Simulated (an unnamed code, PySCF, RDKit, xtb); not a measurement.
**Solving CH6NOS+, step by step**

Task: start from the formula CH6NOS+ (charge +1), draw up candidate structures, narrow them down in stages, and characterise the one that lies lowest at 298.15 K.

The funnel: GFN2-xTB relaxations, single points with a density functional, relaxations at B3LYP/6-31G*, harmonic vibrations, and a last energy at a higher level. All values are calculated.

7 further runs of the same task are left out: 7 set aside as unsound or not needed.

### 1 Candidates

A program enumerates the bonding patterns with one Lewis structure each (two rings at most, one unusual centre or charged pair), with their diastereomers. O–O, O–halogen and N–halogen bonds and N–N–N chains are not drawn. That gives 82 candidates.

c033 CN([OH2+])S; c035 C[NH2+][SH]=O; c042 C[NH2+]SO; c074 CSO[NH3+]; c076 [OH2+]CNS; c081 N[SH+]CO; c087 N[OH+]CS; c091 C/N=[SH]/[OH2+]; c121 C[S@H](#N)[OH2+]; c123 C[S@@H]1[NH2+]O1; c132 [NH3+]/[SH]=C/O; c133 C[S@@H]1N[OH+]1; c164 C=[SH][NH2+]O; c169 C[S@+](N)O; c187 C=[SH][OH+]N; c192 [NH3+][S@@H]1CO1; c196 [NH3+]COS; c198 C/[SH]=N/[OH2+]; c238 C/[SH]=N\[OH2+]; c258 C[S@](=N)[OH2+]; c265 CS[NH2+]O; c268 CO[NH2+]S; c292 C[OH+]SN; c324 ONC[SH2+]; c334 CN[OH+]S; c339 N=[SH]C[OH2+]; c342 CS[OH+]N; c358 C/N=[SH]\[OH2+]; c359 [NH3+]CSO; c364 C=[SH]N[OH2+]; c366 C[SH+]NO; c368 C=[S@H](=N)[OH2+]; c369 C[S@]([NH3+])=O; c372 C[OH+]NS; c377 NC[SH+]O; c400 NC[OH+]S; c413 O[NH2+]CS; c428 C[S@H](=[NH2+])=O; c433 [NH3+]/[SH]=C\O; c439 NCS[OH2+]; and 42 more.

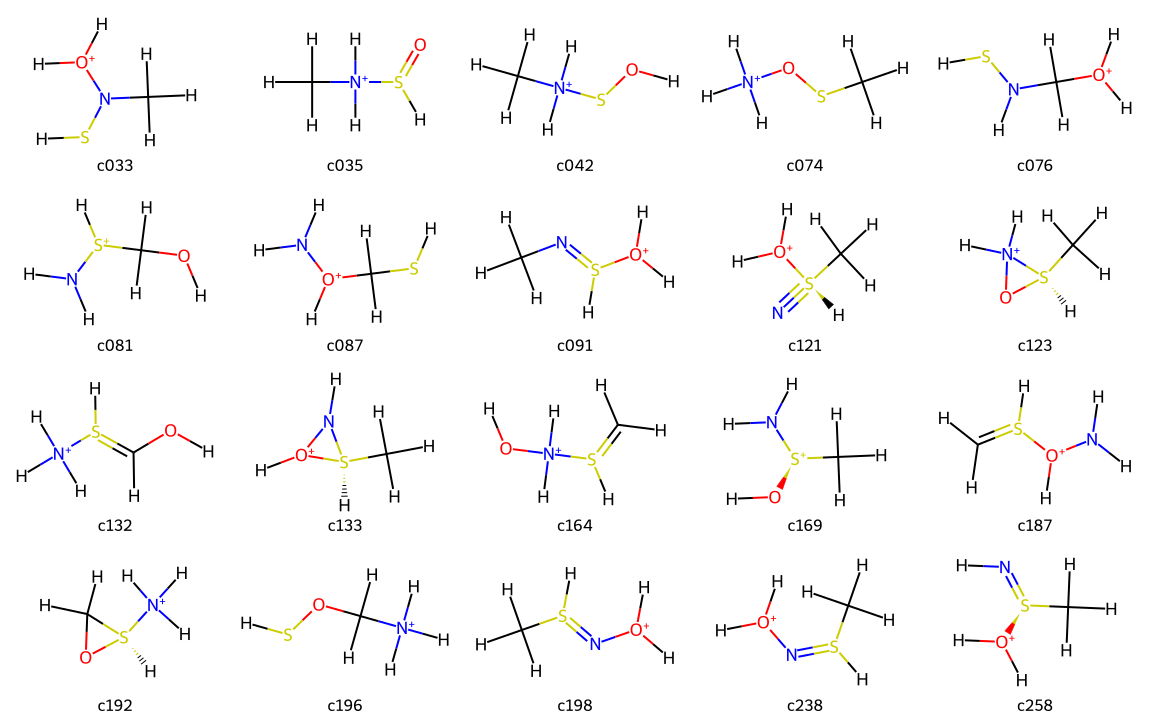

Structural formulas of the candidates (the first 20).

Candidates are built by distance geometry, with a force field where one applies, in up to four conformers (letters a to d). 2 starts with atoms placed at random are added, to find patterns that the rules miss.

### 2 Search with GFN2-xTB

All 119 starts are relaxed the same way. One of them, c564a (enumerated, embedded by distance geometry and MMFF94), in full:

start.xyz reads:

```xyz
10
c564a
C     -0.015063    -0.033885     1.378244
N     -0.011902    -1.007629     0.428500
O      0.340129     1.750817    -0.383820
S      1.026400     1.422320     1.128034
H      0.851803    -1.218002    -0.077586
H     -0.455194    -1.898399     0.665450
H     -0.683645    -0.160553     2.192966
H      0.415941     2.322065     1.884141
H     -0.328945     1.065827    -0.611268
H      1.055125     1.832563    -1.085781
```

On the command line:

```bash
xtb start.xyz --gfn 2 --opt --chrg 1
```

What it wrote (excerpt; [...] marks lines left out):

```text
* xtb version 6.7.1
[...]
          :  # basis functions                  28          :
[...]
          :  # electrons                        26          :
[...]
          :  Hamiltonian                  GFN2-xTB          :
[...]
          :  net charge                          1          :
          :  unpaired electrons                  0          :
[...]
   *** convergence criteria satisfied after 12 iterations ***
[...]
   *** GEOMETRY OPTIMIZATION CONVERGED AFTER 43 ITERATIONS ***
[...]
   *** convergence criteria satisfied after 3 iterations ***
[...]
         ::                     SUMMARY                     ::
         :::::::::::::::::::::::::::::::::::::::::::::::::::::
         :: total energy             -14.968298314164 Eh    ::
         :: gradient norm              0.000713816904 Eh/a0 ::
         :: HOMO-LUMO gap              3.328589085675 eV    ::
         ::.................................................::
         :: SCC energy               -15.117330514855 Eh    ::
         :: -> isotropic ES            0.132749261484 Eh    ::
         :: -> anisotropic ES         -0.012487909773 Eh    ::
         :: -> anisotropic XC          0.007334173353 Eh    ::
         :: -> dispersion             -0.004082554514 Eh    ::
         :: repulsion energy           0.149032200691 Eh    ::
         :: add. restraining           0.000000000000 Eh    ::
         :: total charge               1.000000000000 e     ::
         :::::::::::::::::::::::::::::::::::::::::::::::::::::
[...]
        13        2.0000           -0.6006335             -16.3441 (HOMO)
        14                         -0.4783101             -13.0155 (LUMO)
[...]
          | TOTAL ENERGY              -14.968298314164 Eh   |
          | GRADIENT NORM               0.000713816904 Eh/α |
          | HOMO-LUMO GAP               3.328589085675 eV   |
           -------------------------------------------------
[...]
```

Hardware: 1 thread of Intel Xeon Platinum 8488C (Sapphire Rapids), shared host.

### 3 Distinct minima at GFN2-xTB

119 of the 119 relaxations converged; 18 ended on a minimum already found. 101 distinct structures remain, the lowest 22 here:

```csv
label,start,SMILES after,spin,energy (kcal/mol),note
c169a,drawn,C[S@+](N)O,singlet,0.0,
c747a,drawn,S.[H]/[O+]=C/N,singlet,1.9,fell apart
c598a,drawn,O.[H]/[S+]=C/N,singlet,7.3,fell apart
c369a,drawn,C[S@]([NH3+])=O,singlet,10.3,
c580a,drawn,[NH3+][C@H](O)S,singlet,10.4,
c603b,drawn,CN[SH+]O,singlet,11.0,
c439a,drawn,[NH3+]CSO,singlet,11.4,bonds changed
c042a,drawn,C[NH2+]SO,singlet,13.8,
c875a,drawn,[CH3][NH][S].[OH2] ‡,singlet,13.8,loosely bound
c196b,drawn,[NH3+]COS,singlet,15.3,
c377b,drawn,NC[SH+]O,singlet,15.7,
c822b,drawn,CO[SH+]N,singlet,16.0,
c822a,drawn,CO[SH+]N,singlet,16.3,
c475b,drawn,[NH3+]SCO,singlet,16.8,bonds changed
c377a,drawn,NC[SH+]O,singlet,17.8,
c900a,drawn,COS[NH3+],singlet,18.7,
c524a,drawn,[NH3+]C[SH]=O,singlet,18.8,
c035a,drawn,C[NH2+][SH]=O,singlet,19.8,
c666a,drawn,[NH3+]SCO,singlet,20.0,
c933b,drawn,OC[NH2+]S,singlet,21.8,
c292b,drawn,C[OH+]SN,singlet,22.5,
c669b,drawn,OCN[SH2+],singlet,22.7,
```

‡ marks the bonded skeleton alone, with all bonds drawn single: no Lewis structure was assigned that passes a check against the bond lengths.

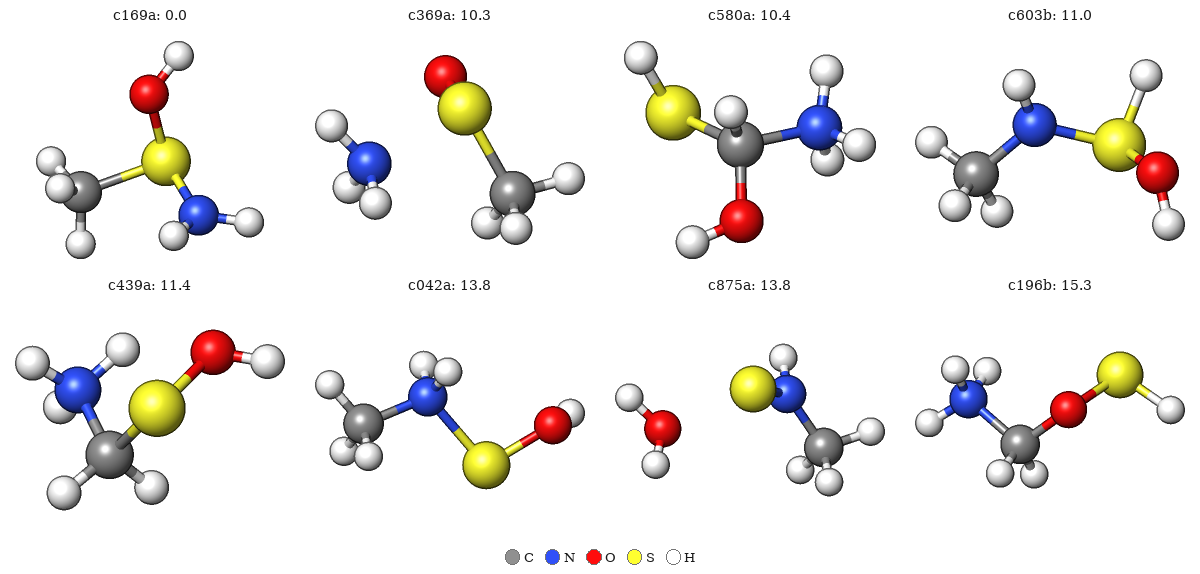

The 8 lowest minima that did not fall apart, with their GFN2-xTB energies in kcal/mol.

### 4 Second filter: single points

A choice of the minima (the low ones first, few conformers of a pattern, up to a cap) and the lowest that fell apart get a single point at r2SCAN-D4/def2-SVP on the tight-binding geometry, and one at HF/STO-3G for comparison. The lowest singlets are also tried as triplets at the same geometry (label ending in t). Within 30 kcal/mol but not screened, among others: c666a, c933b, c292b, c669b, c933a, c076a, c796a, c339a, c081a, c081b and 4 more. The first, c169a:

input.yaml reads:

```yaml
crystal:
  periodic: [false, false, false]
  atoms:
    - {symbol: C, position_ang: [-0.415407, -0.361463, -0.321807]}
    - {symbol: N, position_ang: [0.255316, 0.535664, 2.015609]}
    - {symbol: O, position_ang: [1.202029, 1.551979, -0.179080]}
    - {symbol: S, position_ang: [1.007728, 0.170457, 0.628329]}
    - {symbol: H, position_ang: [-1.112541, 0.465897, -0.423590]}
    - {symbol: H, position_ang: [-0.884516, -1.203543, 0.178304]}
    - {symbol: H, position_ang: [-0.083839, -0.669902, -1.309773]}
    - {symbol: H, position_ang: [0.778479, 0.600352, 2.874000]}
    - {symbol: H, position_ang: [-0.681473, 0.906434, 2.073236]}
    - {symbol: H, position_ang: [2.076663, 1.959599, -0.186881]}
basis:
  gaussian: {orbitals: def2-SVP}
scf: {lower_state_search: off}
total_charge: 1
hamiltonian: {xc: r2scan, dispersion: d4}
```

On the command line:

```bash
dft run input.yaml --threads 1 --pin off --max-ram 2610MiB --events-out events.jsonl --progress --plain --runs-dir runs
```

What it wrote (excerpt; [...] marks lines left out):

```text
Warning: RAYON_NUM_THREADS=1 ignored (pool sized by the plan → 1); use --threads N
Functional definition: r2SCAN
  name "r2SCAN"
[...]
1026 factors; their error is unknown
[...]
mean field -15488.82205532 eV, -569.2037118323 hartree, gradient 8.2e-6 eV, S^2 0.000000; 0 other end points of the search recorded, 0 dependent functions left out
reference -15488.82206373 eV, -569.2037121412 hartree; 21, 21 occupied and 69, 69 virtual orbitals, 1026 factors
Total energy: -15488.85948336 eV, -569.2050872873 hartree
Checks for a lower state left out: stability, starts, cluster_reference, orbital_swaps, neighbouring_geometries, increment
```

It took 1.5 s on 1 thread of Intel Xeon Platinum 8488C (Sapphire Rapids), shared host.

Relative energies in kcal/mol, each column from its lowest structure that stays in one piece:

```csv
label,SMILES,spin,GFN2-xTB,HF/STO-3G,r2SCAN-D4/def2-SVP
c747a,S.[H]/[O+]=C/N,singlet,1.9,31.4,-4.6
c580a,[NH3+][C@H](O)S,singlet,10.4,7.6,0.0
c475b,[NH3+]SCO,singlet,16.8,0.0,13.7
c439a,[NH3+]CSO,singlet,11.4,12.4,14.8
c196b,[NH3+]COS,singlet,15.3,15.5,22.6
c169a,C[S@+](N)O,singlet,0.0,51.2,26.1
c875a,[CH3][NH][S].[OH2] ‡,singlet,13.8,34.4,28.2
c377b,NC[SH+]O,singlet,15.7,48.4,29.9
c042a,C[NH2+]SO,singlet,13.8,17.8,30.0
c377a,NC[SH+]O,singlet,17.8,47.2,31.4
c524a,[NH3+]C[SH]=O,singlet,18.8,76.6,36.0
c369a,C[S@]([NH3+])=O,singlet,10.3,95.7,36.3
c900a,COS[NH3+],singlet,18.7,22.3,37.2
c603b,CN[SH+]O,singlet,11.0,71.1,42.5
c822b,CO[SH+]N,singlet,16.0,65.5,45.7
c822a,CO[SH+]N,singlet,16.3,67.3,46.4
c035a,C[NH2+][SH]=O,singlet,19.8,112.9,50.7
c475bt,[NH3+]SCO,triplet,–,–,91.9
c439at,[NH3+]CSO,triplet,–,–,101.9
c580at,[NH3+][C@H](O)S,triplet,–,–,125.7
```

‡ marks the bonded skeleton alone, with all bonds drawn single: no Lewis structure was assigned that passes a check against the bond lengths.

Measured from c580a, GFN2-xTB misplaces c603b by 42 kcal/mol against r2SCAN-D4/def2-SVP, so minima dropped on its energies alone could hide the lowest isomer.

### 5 Third filter: density-functional geometries

3 candidates are relaxed at B3LYP/6-31G* (chosen among the lowest in one piece). The first, c580a:

input.yaml reads:

```yaml
crystal:
  periodic: [false, false, false]
  atoms:
    - {symbol: C, position_ang: [-0.029016, 0.703918, 0.464661]}
    - {symbol: "N", position_ang: [0.547355, -0.412668, 1.312133]}
    - {symbol: O, position_ang: [-1.218015, 0.190597, 0.039726]}
    - {symbol: S, position_ang: [1.182782, 1.029748, -0.901575]}
    - {symbol: H, position_ang: [-0.097645, -0.641041, 2.084701]}
    - {symbol: H, position_ang: [1.481193, -0.183812, 1.677318]}
    - {symbol: H, position_ang: [0.616373, -1.249119, 0.709016]}
    - {symbol: H, position_ang: [-0.129754, 1.601607, 1.090477]}
    - {symbol: H, position_ang: [-1.660592, 0.738090, -0.622002]}
    - {symbol: H, position_ang: [1.522377, 2.261126, -0.530515]}
basis:
  gaussian:
    orbitals: 6-31G_st_-spherical.json
total_charge: 1
hamiltonian:
  xc: {name: B3LYP}
scf:
  lower_state_search: off
relax:
  f_tol: 0.003
```

The basis set 6-31G* is read from a file made from the Basis Set Exchange's data (not shown).

On the command line:

```bash
dft run input.yaml --threads 1 --pin off --max-ram 2610MiB --events-out events.jsonl --progress --plain --runs-dir runs
```

What it wrote (excerpt; [...] marks lines left out):

```text
Warning: RAYON_NUM_THREADS=1 ignored (pool sized by the plan → 1); use --threads N
[...]
Functional definition: B3LYP
  name "B3LYP"
[...]
841 factors; integrals over basis functions are off by at most 4.8e-4 eV
[...]
mean field -15499.58502359 eV, -569.5992436208 hartree, gradient 5.5e-6 eV, S^2 0.000000; 0 other end points of the search recorded, 0 dependent functions left out
[...]
Atom 6 at     0.679457    -1.235875     0.717999 Å, force     0.000482     0.000112     0.000288 eV/Å
Atom 7 at    -0.134623     1.597040     1.085080 Å, force    -0.000197     0.000531    -0.000115 eV/Å
Atom 8 at    -1.698322     0.716418    -0.594829 Å, force     0.000764    -0.000149     0.000294 eV/Å
Atom 9 at     1.660087     2.164348    -0.427940 Å, force    -0.000015     0.000347     0.000009 eV/Å
Dipole moment:     0.174951    -0.222313     0.994431 e Å
Checks for a lower state left out: stability, starts, cluster_reference, orbital_swaps, neighbouring_geometries, increment
```

Wall time 20 s (1 thread of Intel Xeon Platinum 8488C (Sapphire Rapids), shared host).

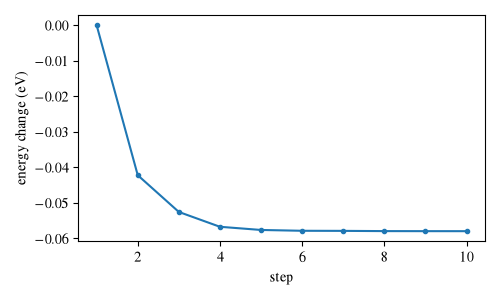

Energy along the run, all evaluated steps.

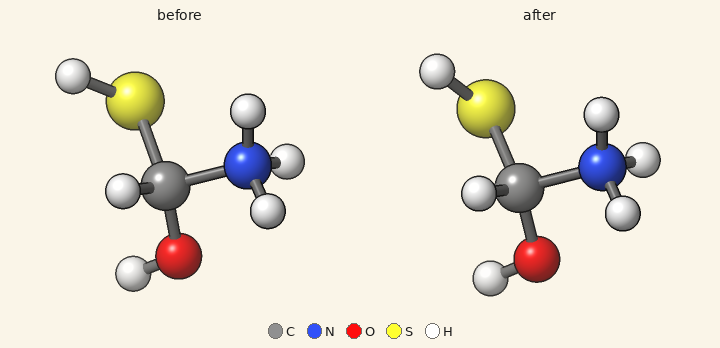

Before and after, at one scale.

After the run. Bond lengths: C1–N2 1.541 Å, C1–O3 1.377 Å, C1–S4 1.824 Å, N2–H5 1.031 Å, N2–H6 1.027 Å, N2–H7 1.030 Å, C1–H8 1.096 Å, O3–H9 0.974 Å, S4–H10 1.350 Å. Some angles: N2–C1–O3 100.4°, N2–C1–S4 110.3°, O3–C1–S4 113.4°, C1–N2–H5 110.1°, C1–N2–H6 112.3°, C1–N2–H7 108.8°, N2–C1–H8 105.5°, O3–C1–H8 114.9°, S4–C1–H8 111.4°, C1–O3–H9 110.7°.

### 6 After refinement

```csv
label,spin,r2SCAN-D4/def2-SVP (kcal/mol),"B3LYP/6-31G*, relaxed (kcal/mol)",time
c580a,singlet,0.0,0.0,20 s
c439a,singlet,14.8,8.3,20 s
c475b,singlet,13.7,8.8,16 s
```

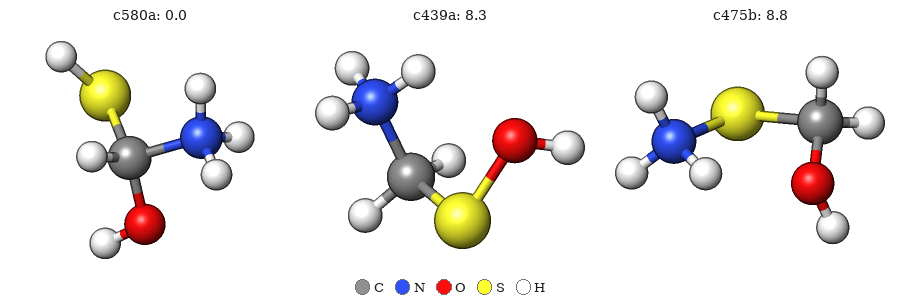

The relaxed structures, with energies at B3LYP/6-31G* in kcal/mol.

### 7 Are they minima? Harmonic frequencies

The lowest few in one piece go on as finalists. Harmonic vibrations at B3LYP/6-31G* test each finalist and give the zero-point energy and the thermal terms. The first, c580a:

input.yaml reads:

```yaml
crystal:
  periodic: [false, false, false]
  atoms:
    - {symbol: C, position_ang: [-0.037664, 0.728763, 0.422596]}
    - {symbol: "N", position_ang: [0.550927, -0.394725, 1.298624]}
    - {symbol: O, position_ang: [-1.230037, 0.152099, 0.045805]}
    - {symbol: S, position_ang: [1.071881, 1.082306, -0.981433]}
    - {symbol: H, position_ang: [-0.106301, -0.633919, 2.055912]}
    - {symbol: H, position_ang: [1.459654, -0.138011, 1.702126]}
    - {symbol: H, position_ang: [0.679457, -1.235875, 0.717999]}
    - {symbol: H, position_ang: [-0.134623, 1.597040, 1.085080]}
    - {symbol: H, position_ang: [-1.698322, 0.716418, -0.594829]}
    - {symbol: H, position_ang: [1.660087, 2.164348, -0.427940]}
basis:
  gaussian:
    orbitals: 6-31G_st_-spherical.json
hamiltonian:
  xc: {name: B3LYP}
total_charge: 1
phonons: {}
scf:
  lower_state_search: off
```

The basis set 6-31G* is read from a file made from the Basis Set Exchange's data (not shown).

On the command line:

```bash
dft run input.yaml --threads 1 --pin off --max-ram 2610MiB --events-out events.jsonl --progress --plain --runs-dir runs
```

What it wrote (excerpt; [...] marks lines left out):

```text
Warning: RAYON_NUM_THREADS=1 ignored (pool sized by the plan → 1); use --threads N
[... 2 set-up lines as earlier in the session ...]
[...]
842 factors; integrals over basis functions are off by at most 5.4e-4 eV
[...]
mean field -15499.64299153 eV, -569.6013739033 hartree, gradient 7.2e-6 eV, S^2 0.000000; 0 other end points of the search recorded, 0 dependent functions left out
[...]
Atom 9 at     1.660087     2.164348    -0.427940 Å, force    -0.000042     0.000389    -0.000036 eV/Å
Dipole moment:     0.174950    -0.222312     0.994429 e Å
Vibrations: 211.56 218.22 292.90 340.24 399.52 487.06 679.54 805.33 939.47 1012.41 1086.33 1212.52 1279.05 1364.64 1395.01 1530.65 1663.09 1682.72 2688.42 3087.07 3364.49 3451.56 3493.57 3725.67 cm⁻¹, zero-point energy 2.257197 eV
Checks for a lower state left out: stability, starts, cluster_reference, orbital_swaps, neighbouring_geometries, increment
```

Wall time 95 s (1 thread of Intel Xeon Platinum 8488C (Sapphire Rapids), shared host).

### 8 Zero-point energy and free-energy terms

At 298.15 K and 1 atm, ideal gas, rigid rotor and harmonic oscillator:

```csv
label,SMILES,spin,point group,lowest mode (cm⁻¹),zero-point (kcal/mol),G − E (kcal/mol)
c580a,[NH3+][C@H](O)S,singlet,C1,212,52.1,33.8
c439a,[NH3+]CSO,singlet,C1,139,53.5,35.3
c475b,[NH3+]SCO,singlet,C1,165,53.4,35.3
```

Chiral structures get −RT ln 2 for their mirror image.

### 9 Last filter: a higher level

Single points at CCSD(T)/def2-SVP + MP2/def2-TZVPP - MP2/def2-SVP on the refined geometries decide the order.

c580a, CCSD(T)/def2-SVP:

input.yaml reads:

```yaml
basis:
  gaussian: {orbitals: def2-SVP}
crystal:
  periodic: [false, false, false]
  atoms:
    - symbol: C
      position_ang: [-0.037664, 0.728763, 0.422596]
    - symbol: N
      position_ang: [0.550927, -0.394725, 1.298624]
    - symbol: O
      position_ang: [-1.230037, 0.152099, 0.045805]
    - symbol: S
      position_ang: [1.071881, 1.082306, -0.981433]
    - symbol: H
      position_ang: [-0.106301, -0.633919, 2.055912]
    - symbol: H
      position_ang: [1.459654, -0.138011, 1.702126]
    - symbol: H
      position_ang: [0.679457, -1.235875, 0.717999]
    - symbol: H
      position_ang: [-0.134623, 1.597040, 1.085080]
    - symbol: H
      position_ang: [-1.698322, 0.716418, -0.594829]
    - symbol: H
      position_ang: [1.660087, 2.164348, -0.427940]
total_charge: 1
correlation: {method: ccsd_t, frozen_orbitals: {C: 1, S: 5, O: 1, "N": 1, H: 0}}
```

On the command line:

```bash
dft run input.yaml --threads 1 --pin off --max-ram 2610MiB --events-out events.jsonl --progress --plain --runs-dir runs
```

What it wrote (excerpt; [...] marks lines left out):

```text
Warning: RAYON_NUM_THREADS=1 ignored (pool sized by the plan → 1); use --threads N
Functional definition: HF
  name "HF"
[...]
894 factors; integrals over basis functions are off by at most 1.2e-3 eV
[...]
mean field -15448.00785436 eV, -567.7038176119 hartree, gradient 1.6e-6 eV, S^2 0.000000; 0 other end points of the search recorded, 0 dependent functions left out
8 core orbitals not correlated: weight in the atoms' cores, before any rotation towards them, 1.000 or more for the frozen orbitals, at most 0.000 for the correlated occupied ones
reference -15448.00785436 eV, -567.7038176119 hartree; 13, 13 occupied and 69, 69 virtual orbitals, 894 factors
second order -17.24504345 eV of doubles, -0.00000000 eV of singles
cycle   1  -17.91005717 eV  change   -6.7e-1 eV  update   8.5e-2
[...]
cycle   9  -18.43410601 eV  change   -3.9e-6 eV  update   1.6e-5
perturbative correction -0.49808553 eV, -0.0183043058 hartree
Total energy: -15466.94004590 eV, -568.3995628185 hartree
```

Wall time 5.4 s (1 thread of Intel Xeon Platinum 8488C (Sapphire Rapids), shared host).

### 10 c580a at MP2/def2-TZVPP

input.yaml: that of step 9 with these lines changed.

```diff
@@ -1,3 +1 @@
-basis:
-  gaussian: {orbitals: def2-SVP}
 crystal:
@@ -7,3 +5,3 @@
       position_ang: [-0.037664, 0.728763, 0.422596]
-    - symbol: N
+    - symbol: "N"
       position_ang: [0.550927, -0.394725, 1.298624]
@@ -25,3 +23,8 @@
       position_ang: [1.660087, 2.164348, -0.427940]
+basis:
+  gaussian:
+    orbitals: def2-TZVPP
 total_charge: 1
-correlation: {method: ccsd_t, frozen_orbitals: {C: 1, S: 5, O: 1, "N": 1, H: 0}}
+correlation:
+  method: mp2
+  frozen_orbitals: {C: 1, S: 5, O: 1, "N": 1, H: 0}
```

On the command line:

```bash
dft run input.yaml --threads 1 --pin off --max-ram 2610MiB --events-out events.jsonl --progress --plain --runs-dir runs
```

What it wrote (excerpt; [...] marks lines left out):

```text
Warning: RAYON_NUM_THREADS=1 ignored (pool sized by the plan → 1); use --threads N
[... 2 set-up lines as earlier in the session ...]
[...]
1292 factors; integrals over basis functions are off by at most 9.2e-4 eV
[...]
mean field -15457.35519875 eV, -568.0473261825 hartree, gradient 2.2e-6 eV, S^2 0.000000; 0 other end points of the search recorded, 0 dependent functions left out
8 core orbitals not correlated: weight in the atoms' cores, before any rotation towards them, 1.000 or more for the frozen orbitals, at most 0.000 for the correlated occupied ones
reference -15457.35519875 eV, -568.0473261825 hartree; 13, 13 occupied and 198, 198 virtual orbitals, 1292 factors
second order -21.78337814 eV of doubles, -0.00000000 eV of singles
Total energy: -15479.13857689 eV, -568.8478505638 hartree
```

Wall time 5.4 s (1 thread of Intel Xeon Platinum 8488C (Sapphire Rapids), shared host).

[end of part 1 of 2]
